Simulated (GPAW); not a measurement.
# Eigenchannels: hydroquinonedithiol between two Pd chains

The transmission of hydroquinonedithiol between two Pd chains is taken apart here into eigenchannels, independent ways through the junction (PBE in GPAW, DZP basis). They are numbered by size at each energy, so that one number can stand for different waves at different energies. Both spins are treated alike.

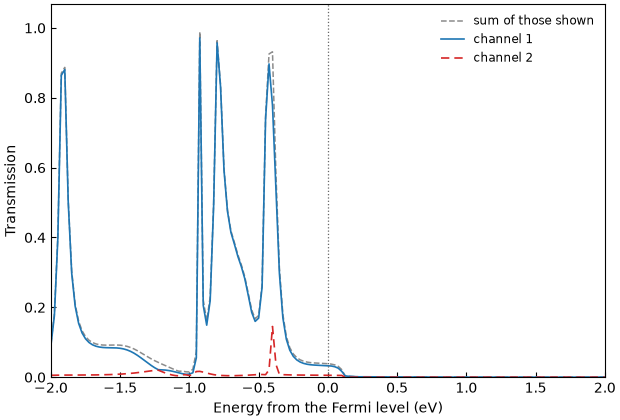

At the Fermi level channel 1, channel 2 and channel 3 pass 0.03, 0.01 and 0.00 of an electron wave for each spin; at low temperature one of them carries about 85 % of the current.

Values given without a source come from calculations.

Run time: 9.1 min on 1 thread of Arm Neoverse V2, shared host (GPAW, transmission, PBE, LCAO, H2Pd8C3SO, 30 atoms, k-mesh 1×1×2, basis dzp, transverse mesh 1×1).
